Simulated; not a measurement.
## From PBE to G0W0: GaS/GaS (GaSe type multilayer)

Aim: the quasiparticle gap of GaS/GaS (GaSe type multilayer), starting from PBE.

Main program and level: unnamed code; PBE, then G0W0 on it, plane waves, PAW.

## 1. The starting structure

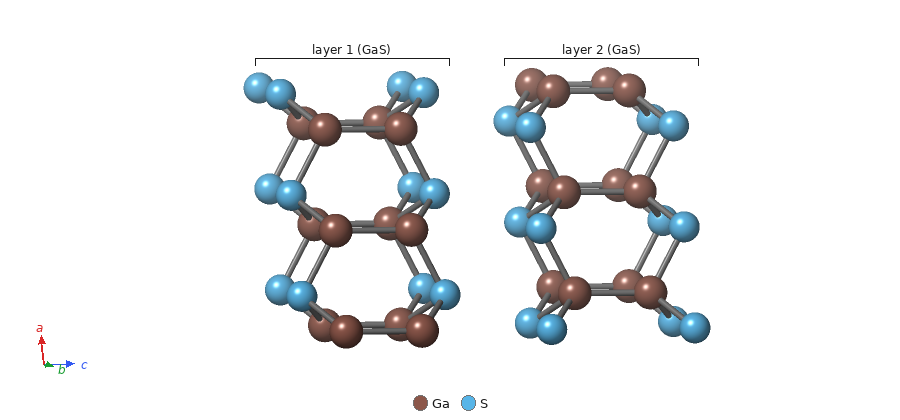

The cell as given, from the side, with the c axis across the page (gallium brown, sulfur blue). 3×2×1 cells are drawn.

The cell holds 8 atoms: 4 Ga and 4 S. Cell: a = 3.593 Å, b = 3.593 Å, c = 47.900 Å, α = 90.0°, β = 90.0°, γ = 120.0°. Regions: layer 1 (GaS), 4 atoms (2 Ga and 2 S); layer 2 (GaS), 4 atoms (2 Ga and 2 S). Vacuum lies along c.

The structure was relaxed with PBE-D3(BJ). The runs that relaxed it are not among those shown. The Coulomb interaction is cut off across the vacuum.

## 2. The PBE band structure

Levels along a band path and on the mesh show where this functional puts the band edges.

This step: DFT, PBE, plane waves, PAW; PAW set soft_1.

Input file input.yaml:

```yaml
crystal:
  lattice:
    - [3.592628867, 0.0, 0.0]
    - [-1.7963144335, 3.1113078652, 0.0]
    - [0.0, 0.0, 47.9]
  atoms:
    - { symbol: Ga, position: [0.3333333333, 0.6666666667, 0.444875124] }
    - { symbol: Ga, position: [0.3333333333, 0.6666666667, 0.393736938] }
    - { symbol: S, position: [0.6666666667, 0.3333333333, 0.467582251] }
    - { symbol: S, position: [0.6666666667, 0.3333333333, 0.3709468182] }
    - { symbol: Ga, position: [0.6666666667, 0.3333333333, 0.606263062] }
    - { symbol: Ga, position: [0.6666666667, 0.3333333333, 0.555124876] }
    - { symbol: S, position: [0.3333333333, 0.6666666667, 0.6290531818] }
    - { symbol: S, position: [0.3333333333, 0.6666666667, 0.532417749] }
  periodic: [true, true, false]
kpoints:
  mp_grid: { grid: [6, 6, 1] }
  band_path:
    path:
      - [0, 0, 0]
      - [0.5, 0, 0]
      - [0.3333333333333, 0.3333333333333, 0]
      - [0, 0, 0]
    npoints: 10
hamiltonian:
  xc: pbe
  pseudopotentials: { kind: paw, paw: { folder: soft_1 } }
scf:
  occupations: { method: fermi_dirac, width: 0.02 }
  n_extra_bands: 6
output:
  eigenvalues: true
  write_density: true
  write_potential: true
  elf: true
  volumetric_format: npy
```

Run with:

```bash
$ dft run input.yaml --threads 3 --pin off --max-ram 92160MiB --backend cuda --events-out ev --progress --plain --runs-dir out --devices 1 --max-vram 13GiB
```

Numbers of over 12 decimals in the logs are rounded to 6 here.

What it wrote:

```text
scf.n_extra_bands = 6 over 38 filled bands (N_el = 76.0): the run solves 44 bands
GPUs: using 1 of 1 available (devices: 1).
Engine: dft, x86_64-unknown-linux-gnu
Pseudopotentials: kind: paw
Pseudopotential: Ga, paw, valence charge 13, recommended cutoff 420 eV (normal), soft_1/Ga.paw
Pseudopotential: S, paw, valence charge 6, recommended cutoff 420 eV (normal), soft_1/S.paw
Functional definition: PBE
  parameter kappa = 0.804
  parameter beta = 0.066725
  exchange = pbe_x(kappa = kappa, mu = beta*pi^2/3)
  correlation = pbe_c(beta = beta)
device memory: the entry about to start is reckoned to put 5.9 GiB on a device that reports 61.9 GiB free (of which the cap on the GPU budget leaves the run 13.0 GiB)
GPU FFT provider: cuFFT
GPU libraries: cuBLAS 13.8.2, cuFFT 12.4.0, cuSOLVER 12.3.4
Crystal: 8 atoms, lattice volume = 535.415 Å³
Basis set: ecut = 420 eV, 10265 PW (Γ)
Bands: 44, of which v1, the nominal top of the filled ones, is band 38 counted from 1 (37 counted from 0)
Symmetry: 12 space group operations
Space group: P-3m1 (ITA 164), of the structure as read, at distance tolerance 8.1e-5 Å
k-points: 7 of 36
Non-local potential: Ga, projectors of the file, l = 0: 2, l = 1: 2, l = 2: 3, l = 3: 1
Non-local potential: S, projectors of the file, l = 0: 2, l = 1: 2, l = 2: 1
PAW form: soft (Blöchl's): semilocal exchange-correlation on the pseudo side does not see the compensation charge
PAW one-centre angular grid: Ga, 590 points (default); XC on 64 Gauss nodes
PAW one-centre angular grid: S, 110 points (default); XC on 64 Gauss nodes
Initial density: superposition of atomic densities (neutral atoms: chi_scale 0, normalization atom)
Initial wavefunctions: pseudopotential atomic-orbital guess
GPU buffer pool allocated for 202500 grid points (all kernels)
GPU transforms: local potential and band sums: pruned to the plane-wave sphere, on 25×25×324
Functional: x = pbe(κ = 0.804, μ = 0.219515), c = pbe(β = 0.066725)
SCF iter   1: F=—  HF=-18746.404907 eV  |F-HF|=—  |Δ(HF+E_count)|=         —  Δρ=2.49e-2  dr2=3.78e0  ethr=3.10e-3  ⟨swp⟩=12.6  Hψ=1878  notcnv=0
preconditioner: auto → Resta (q_TF=auto, 1.971 Å⁻¹)  ε∞=2.1  [insulator: Δε(μ)=2.366 eV  Ē_g=13.326 eV  σ=0.020 eV  W_gap=1.00  n_scr=30 (ndim 8)  ℏωp=14.0 eV  f_vac=0.665  D(μ)=0.00/eV (n_scr^D=0)  ε∞_Penn≈2.1  vacuum switching on, ρ_ref=1.3e-2 e/Å³]
SCF iter   2: F=—  HF=-18745.589180 eV  |F-HF|=—  |Δ(HF+E_count)|=   8.16e-1  Δρ=1.31e-2  dr2=7.18e-1  ethr=3.10e-3  ⟨swp⟩=4.9  Hψ=817  notcnv=0  defer=14
SCF iter   3: F=—  HF=-18745.540989 eV  |F-HF|=—  |Δ(HF+E_count)|=   4.82e-2  Δρ=5.66e-3  dr2=1.60e-1  ethr=9.45e-4  ⟨swp⟩=4.1  Hψ=670  notcnv=0  defer=14
SCF iter   4: F=—  HF=-18745.531348 eV  |F-HF|=—  |Δ(HF+E_count)|=   9.64e-3  Δρ=1.58e-3  dr2=9.52e-3  ethr=2.11e-4  ⟨swp⟩=3.6  Hψ=722  notcnv=0  defer=14
SCF iter   5: F=—  HF=-18745.532157 eV  |F-HF|=—  |Δ(HF+E_count)|=   8.09e-4  Δρ=4.05e-4  dr2=2.81e-3  ethr=1.25e-5  ⟨swp⟩=3.0  Hψ=800  notcnv=0  defer=14
SCF iter   6: F=—  HF=-18745.531763 eV  |F-HF|=—  |Δ(HF+E_count)|=   3.94e-4  Δρ=1.98e-4  dr2=5.22e-4  ethr=3.70e-6  ⟨swp⟩=2.6  Hψ=625  notcnv=0  defer=14
SCF iter   7: F=—  HF=-18745.531884 eV  |F-HF|=—  |Δ(HF+E_count)|=   1.21e-4  Δρ=9.43e-5  dr2=8.83e-5  ethr=6.86e-7  ⟨swp⟩=3.6  Hψ=636  notcnv=0  defer=14
SCF iter   8: F=—  HF=-18745.532074 eV  |F-HF|=—  |Δ(HF+E_count)|=   1.91e-4  Δρ=3.11e-5  dr2=7.73e-6  ethr=1.16e-7  ⟨swp⟩=2.9  Hψ=644  notcnv=0  defer=14
SCF iter   9: F=—  HF=-18745.532082 eV  |F-HF|=—  |Δ(HF+E_count)|=   7.54e-6  Δρ=5.92e-6  dr2=3.40e-7  ethr=1.02e-8  ⟨swp⟩=3.0  Hψ=662  notcnv=0  defer=14
SCF iter  10: F=-18745.532082 eV  HF=-18745.532082 eV  |F-HF|=1.99e-9  |Δ(HF+E_count)|=   2.02e-7  Δρ=1.43e-6  dr2=1.13e-8  ethr=1.32e-10  ⟨swp⟩=16.3  Hψ=1327  notcnv=0
SCF 1 converged in 10 iterations: F = -18745.532082 eV  dr2 = 1.13e-8
  greatest PAW one-centre occupation: 0.995 electrons in one spin orbital (limit 2), on the Ga atom at site 4 (counted from 0), in its partial waves of l = 2
device memory: the entry about to start is reckoned to put 4.2 GiB on a device that reports 69.3 GiB free (of which the cap on the GPU budget leaves the run 13.0 GiB)
NSCF: frozen V_eff on 31 k-points
WARN: The output density's exchange-correlation potential varies sharply where the density is thin. Do not read a vacuum level from v_tot or v_xc, or from such a field of the output density. On a cell that repeats whose density bears no net charge and no dipole along the vacuum's axis use v_es (v_loc + v_h of the components); under efield.dipole_correction with no amplitude use v_es + v_field, which holds any externa [...]
SCF converged after 10 iterations
Free energy (F): -18745.532082 eV
Harris-Foulkes:  -18745.532082 eV  (|F-HF|=1.99e-9)
Internal energy: -18745.532082 eV  (E = F + TS)
E sigma→0 (E₀):  -18745.532082 eV
Fermi energy:    -4.923382 eV
--- Per-component energies (eV) ---
  E_band       = -1219.071115
  E_kinetic    = 867.848832
  E_local      = -339622.513348  (includes V_loc(G=0)·N_el)
  E_nonlocal   = -233.489173
  E_hartree    = 169994.447970
  E_xc         = -607.604024
  E_vxc        = -552.841357  (∫ρ·V_xc dr)
  E_paw        = -10400.406274  (= ΣΔE_a)
  E_vpaw       = -1666.974206  (= ΣTr[D̂ρ^β])
  E_aug_tail   = -0.000848  (compensation charges beyond the density's cutoff)
  E_ewald      = 161256.184782
  E_smearing   = -0.000000  (= −TS)
  E_closure    = 0.000000  (closes the sum)
  Σ components = -18745.532082   (vs F -18745.532082, Δ=0.00e0)
--- Band table (eV; the first three rows and the last of 7) ---
  k-point 0: bands = [... 34 lower, -6.9813, -6.9813, -6.6793, -5.9757, -3.7800, -3.4101, -2.6731, -2.5627, ... 2 higher]
  k-point 1: bands = [... 34 lower, -7.3746, -7.3232, -6.4376, -6.0029, -2.7709, -2.6496, -2.4260, -2.2781, ... 2 higher]
  k-point 2: bands = [... 34 lower, -7.9604, -7.8935, -6.7342, -6.6838, -3.6348, -3.3630, -3.1514, -2.9552, ... 2 higher]
  k-point 6: bands = [... 34 lower, -7.9200, -7.9200, -7.5324, -7.5324, -3.6711, -3.4074, -2.3834, -2.3834, ... 2 higher]
```

The job ended after 6.8 s (1 × NVIDIA H100 80GB HBM3 (shared by 6 runs) with 3 threads of AMD EPYC 7R13 (Zen 3), shared host; peak memory 1 GiB).

The column dr2 measures how far the density is from self-consistency, as an energy; F and HF (Harris–Foulkes) agree once it is small.

Numbers from this step:

```
filled bands                    : 38
gap                             : 2.079 eV
valence top at                  : k = (0.100, 0.000, 0.000)
conduction bottom at            : M
least direct gap                : 2.196 eV
cell height                     : 47.9 Å
thickness between outer atoms   : 12.36 Å
ionisation potential (top face) : 5.947 eV
electron affinity (top face)    : 3.868 eV
```

Over mesh and path the gap is 2.079 eV, from k = (0.100, 0.000, 0.000) to k = (0.500, 0.000, 0.000). The least direct gap found is 2.196 eV, at k = Γ. On the 6×6×1 mesh alone the same run gives 2.108 eV, so that mesh misses an edge of PBE: 2.108 − 2.079 = +0.029 eV. The program's warnings for this run: xc potential rough in thin density.

Electronic bands along the path, in eV, zero at the top of the highest nominally filled band:

```csv
point,band 35,band 36,band 37,band 38,band 39,band 40,band 41,band 42
Γ,-1.03,-1.03,-0.73,-0.03,2.17,2.54,3.27,3.38
M,-2.19,-2.05,-1.66,-1.40,2.08,2.24,2.37,2.62
K,-1.97,-1.97,-1.59,-1.59,2.28,2.54,3.56,3.56
Γ,-1.03,-1.03,-0.73,-0.03,2.17,2.54,3.27,3.38
```

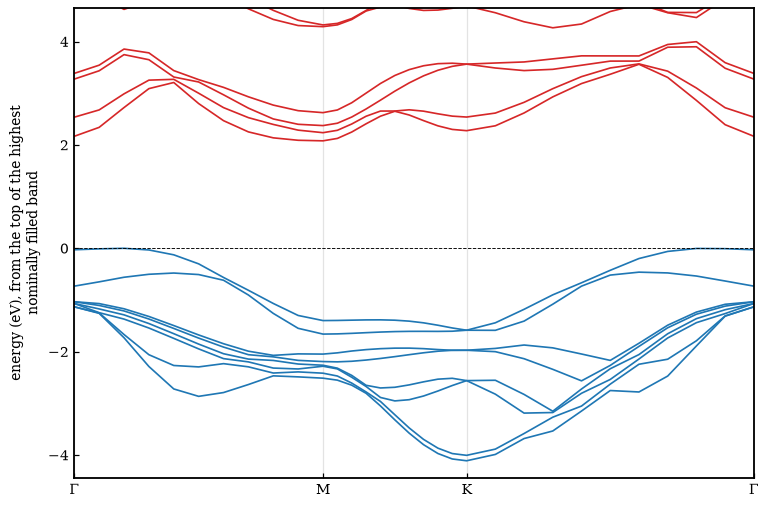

Electronic bands along the path; lines of filled and empty bands in two colours.

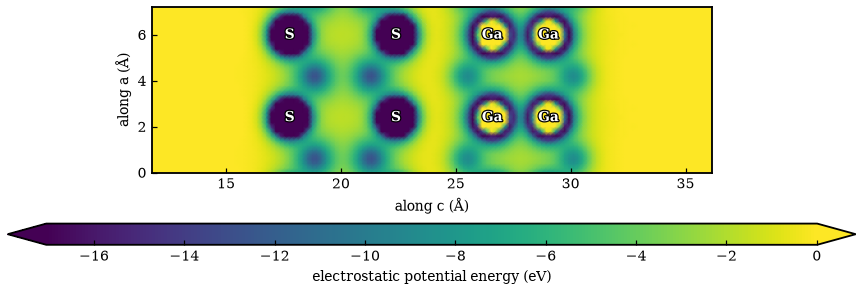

Electrostatic potential energy in the ca plane at fractional y = 0.333, with atoms of S and Ga within 0.2 Å of it. With pseudopotentials it is smooth inside the atoms' cores, unlike the true potential. The far vacuum is left out of the map.

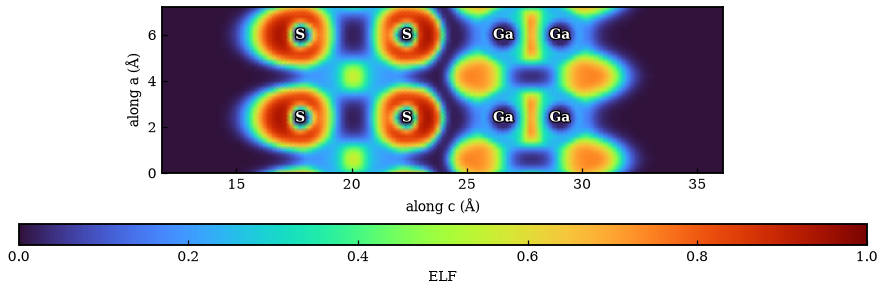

ELF in the ca plane at fractional y = 0.333, with atoms of S and Ga within 0.2 Å of it. It is the smooth field of the valence electrons, not physical close to the nuclei. The far vacuum is left out of the map.

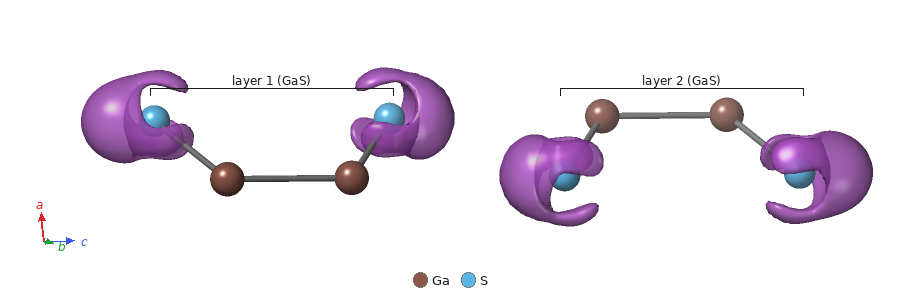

Surface of ELF = 0.85.

## 3. G0W0 on the 6×6×1 mesh

G0W0 replaces the xc potential by a self-energy built once from the orbitals of the start. Levels are corrected in the window of bands that the input names, at points of the mesh.

This step: G0W0 on PBE, plane waves, PAW; PAW set soft_1.

input.yaml, the sections that differ from step 2:

```yaml
kpoints:
  mp_grid: { grid: [6, 6, 1] }
scf:
  occupations: { method: fixed }
  convergence: { dr2_threshold: 1.0e-10 }
gw:
  n_empty_bands: 712
  ecut_chi: 70.0
  qp_bands: [v2, c2]
  qp_kpoints: band_edges
  screening: { model: contour_deformation }
# crystal, hamiltonian: as in step 2
# output: removed
```

What it wrote:

```text
GPUs: using 1 of 1 available (devices: 1).
[...]
GPU FFT provider: cuFFT
GPU libraries: cuBLAS 13.8.2, cuFFT 12.4.0, cuSOLVER 12.3.4
Crystal: 8 atoms, lattice volume = 535.415 Å³
Basis set: ecut = 420 eV, 10265 PW (Γ)
Bands: 46, of which v1, the nominal top of the filled ones, is band 38 counted from 1 (37 counted from 0)
Symmetry: 12 space group operations
[...]
k-points: 7 of 36
[...]
GPU buffer pool allocated for 202500 grid points (all kernels)
[...]
SCF iter   1: F=—  HF=-18746.400884 eV  |F-HF|=—  |Δ(HF+E_count)|=         —  Δρ=2.49e-2  dr2=3.77e0  ethr=3.10e-3  ⟨swp⟩=6.9  Hψ=1454  notcnv=0  defer=38
[...]
SCF iter  13: F=-18745.532082 eV  HF=-18745.532082 eV  |F-HF|=3.64e-11  |Δ(HF+E_count)|=  3.46e-10  Δρ=7.31e-8  dr2=5.39e-11  ethr=1.00e-12  ⟨swp⟩=20.4  Hψ=1910  notcnv=0
SCF 1 converged in 13 iterations: F = -18745.532082 eV  dr2 = 5.39e-11
[...]
NSCF: frozen V_eff on 7 k-points
the band table was solved once the SCF had ended and its energy, with any forces and stress, was formed, with the checks that follow a solve (1717 applications of the Hamiltonian). They found nothing against the state; the energy, forces and stress were not computed again (output.eigenvalues in the input reference)
[...]
G₀W₀ screening: q 1/7
[... further progress lines ...]
SCF converged after 13 iterations
Free energy (F): -18745.532082 eV
[...]
Internal energy: -18745.532082 eV  (E = F + TS)
E sigma→0 (E₀):  -18745.532082 eV
Fermi energy:    -5.975696 eV
[...]
--- Band table (eV; the first three rows and the last of 7) ---
  k-point 0: bands = [... 34 lower, -6.9813, -6.9813, -6.6793, -5.9757, -3.7800, -3.4101, -2.6731, -2.5627, ... 4 higher]
  k-point 1: bands = [... 34 lower, -7.3746, -7.3232, -6.4376, -6.0029, -2.7709, -2.6497, -2.4260, -2.2781, ... 4 higher]
  k-point 2: bands = [... 34 lower, -7.9604, -7.8935, -6.7342, -6.6839, -3.6348, -3.3630, -3.1514, -2.9552, ... 4 higher]
  k-point 6: bands = [... 34 lower, -7.9201, -7.9201, -7.5324, -7.5324, -3.6711, -3.4074, -2.3835, -2.3835, ... 4 higher]
  ° read free of the cell's end (the report's vacuum.weakly_bound_levels)
--- G₀W₀: contour deformation, 6 samples at zero and on the imaginary axis and 2 off it, 36 q-points, 712 empty bands' worth ---
  eigenvalues of the whole cell's RPA ε∞ on this k-mesh (on a slab, of 1 + 4πα/V) = 1.2576, 2.8922, 2.8922; static W/v taken at q = 0 is 0.478215
  bands read: the sum over 750 bands ends inside a degenerate multiplet in 1 slot, whose members it reads at an even weight; the widest, k=6: bands 750 to 751 (counted from 1) at 1/2 each
  gw.qp_kpoints: band_edges: 6 of 7 stored k-points solved, in 1 pass; an edge of the gap read off the rows below is read off those points alone
    valence top: of the k-points left out ik 5 came nearest to being solved in a further pass, in band 38 (counted from 1, as in the quasiparticle table): it holds the edge there only if its correction is more favourable than any solved in that band by at least 1.103 eV; those differ by 0.139 eV
    conduction bottom: of the k-points left out ik 5 came nearest to being solved in a further pass, in band 39 (counted from 1, as in the quasiparticle table): it holds the edge there only if its correction is more favourable than any solved in that band by at least 0.596 eV; those differ by 0.519 eV
    ik  band        ε_KS         Σx   Σc(E_QP)       V_xc       Z   E_QP_lin       E_QP  E_QP is
     0    37     -6.6793   -16.3316     1.7112   -13.9073  0.7579    -7.4016    -7.3924  root
     0    38     -5.9757   -16.8254     1.4909   -14.7570  0.7636    -6.5578    -6.5531  root
     0    39     -3.7800   -10.2725    -3.4882   -14.5124  0.7867    -3.0211    -3.0283  root
     0    40     -3.4101   -10.4510    -3.5671   -14.8318  0.7811    -2.5873    -2.5965  root
     1    37     -6.4376   -16.5751     1.6719   -14.2183  0.7608    -7.1301    -7.1225  root
     1    38     -6.0029   -17.1177     1.5829   -14.9332  0.7627    -6.6096    -6.6045  root
     1    39     -2.7709   -10.6177    -3.7177   -15.2038  0.7745    -1.8906    -1.9026  root
     1    40     -2.6497   -10.4177    -3.7705   -15.0703  0.7736    -1.7545    -1.7675  root
     2    37     -6.7342   -16.6506     1.6885   -14.2952  0.7596    -7.4085    -7.4011  root
     2    38     -6.6839   -16.7473     1.6796   -14.3998  0.7601    -7.3591    -7.3518  root
     2    39     -3.6348    -7.6107    -3.4559   -11.5265  0.7918    -3.1721    -3.1748  root
     2    40     -3.3630    -7.9485    -3.4945   -11.9548  0.7869    -2.8475    -2.8512  root
     3    37     -7.6074   -15.9461     1.8427   -13.3550  0.7534    -8.3678    -8.3556  root
     3    38     -7.3457   -16.1116     1.7351   -13.6616  0.7584    -8.0706    -8.0607  root
     3    39     -3.8677    -8.2063    -3.3006   -11.9198  0.7895    -3.4526    -3.4548  root
     3    40     -3.7100    -8.9283    -3.4432   -13.0119  0.7885    -3.0644    -3.0696  root
     4    37     -6.4656   -16.8362     1.6616   -14.5131  0.7611    -7.1339    -7.1270  root
     4    38     -6.3732   -17.0553     1.6740   -14.7444  0.7607    -7.0163    -7.0100  root
     4    39     -2.5796    -8.1099    -3.6373   -12.2988  0.7801    -2.0230    -2.0281  root
     4    40     -2.4581    -8.4551    -3.6788   -12.7294  0.7767    -1.8563    -1.8626  root
     6    37     -7.5324   -16.4076     1.8297   -13.8615  0.7581    -8.2583    -8.2488  root
     6    38     -7.5324   -16.4076     1.8297   -13.8615  0.7581    -8.2583    -8.2488  root
     6    39     -3.6711    -7.1624    -3.2940   -10.8055  0.7902    -3.3204    -3.3220  root
     6    40     -3.4074    -7.5334    -3.3528   -11.2721  0.7858    -3.0195    -3.0216  root
```

Run time: 55 s. Hardware: 1 × NVIDIA H100 80GB HBM3 (shared by 6 runs) with 3 threads; peak memory 3 GiB; 89 s of CPU time.

This step gave:

```
bands summed                                    : 750
plane waves in the screening matrix             : 755
q-points in the mesh                            : 36
G0W0 gap over the corrected points              : 3.098 eV
k of the valence top                            : 0, 0, 0
k of the conduction bottom                      : 0, -0.5, 0
starting gap on the mesh                        : 2.108 eV
Z at the valence top                            : 0.7636
Z at the conduction bottom                      : 0.7895
least direct G0W0 gap over the corrected points : 3.525 eV
```

Over 6 of 7 irreducible mesh points the G0W0 gap is 3.098 eV, from k = Γ to k = (0.000, -0.500, 0.000). The PBE gap of this run on the mesh is 2.108 eV. The two states that bound the G0W0 gap lie that far apart at the start, so the correction of the gap is 3.098 − 2.108 = +0.990 eV.

Labels follow the order of the start: v1 is the top filled band, c1 the lowest empty one; levels that stay degenerate share a row, the window can cut a multiplet, doubted levels are not marked in this list, bands outside the window were not corrected, and the list may be a part of the corrected levels. The levels before and after the correction (eV, zero at the valence-band top of each column):

```
           conduction bottom  valence top
Kohn-Sham               2.11         0.00
     G0W0               3.10         0.00
```

```csv
,level,occupation,energy (eV)
Kohn-Sham,Γ v2,2,-0.704
Kohn-Sham,Γ v1,2,0.000
Kohn-Sham,Γ c1,0,2.196
Kohn-Sham,Γ c2,0,2.566
Kohn-Sham,(0 -0.5 0) v2,2,-1.632
Kohn-Sham,(0 -0.5 0) v1,2,-1.370
Kohn-Sham,(0 -0.5 0) c1,0,2.108
Kohn-Sham,(0 -0.5 0) c2,0,2.266
G0W0,Γ v2,2,-0.839
G0W0,Γ v1,2,0.000
G0W0,Γ c1,0,3.525
G0W0,Γ c2,0,3.957
G0W0,(0 -0.5 0) v2,2,-1.802
G0W0,(0 -0.5 0) v1,2,-1.508
G0W0,(0 -0.5 0) c1,0,3.098
G0W0,(0 -0.5 0) c2,0,3.484
```

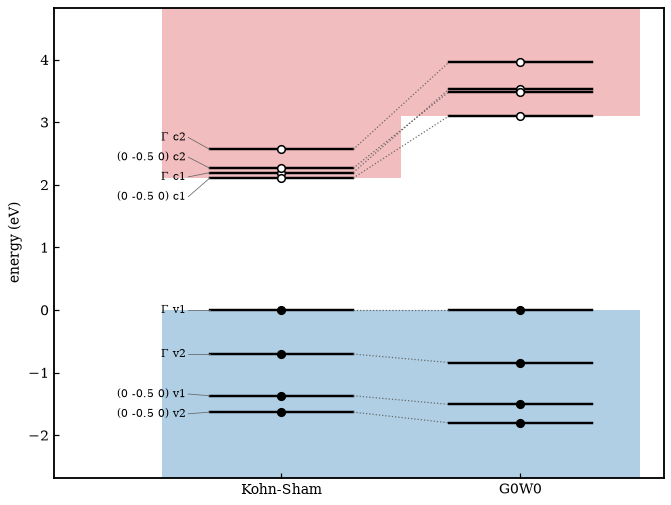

Levels before and after the correction. Shaded: valence and conduction bands. Filled marks are occupied levels, open marks empty ones.

The parts of the quasiparticle energy for the two states that bound the G0W0 gap, in eV on the run's own scale (QP = start + Σx + Σc − Vxc, with Σc at the quasiparticle energy):

```
             edge                       k  band   start       Σx      Σc      Vxc      Z      QP
      valence top                       Γ    38  −5.976  −16.825   1.491  −14.757  0.764  −6.553
conduction bottom  (0.000, -0.500, 0.000)    39  −3.868   −8.206  −3.301  −11.920  0.789  −3.455
```

(Part 1 of 2 ends here.)

[Paths, hosts, dates, memory and timing lines, banners, echoed tables and standing remarks are left out of the program output.]

[Logs are printed without paths, hosts, clocks, repeated set-up lines and the standing remarks that a program may print on its own settings, such as how far it seeks lower states.]

[Runs of the session that timed out or met a known fault of the program may be left out.]

[Cells called generated may have been cut or substituted from an entry of the Crystallography Open Database or the Materials Project.]

[Hosts, paths, dates, database ids (printed as entryN), source tags and the programs' standing remarks are cut or masked in the printed files.]
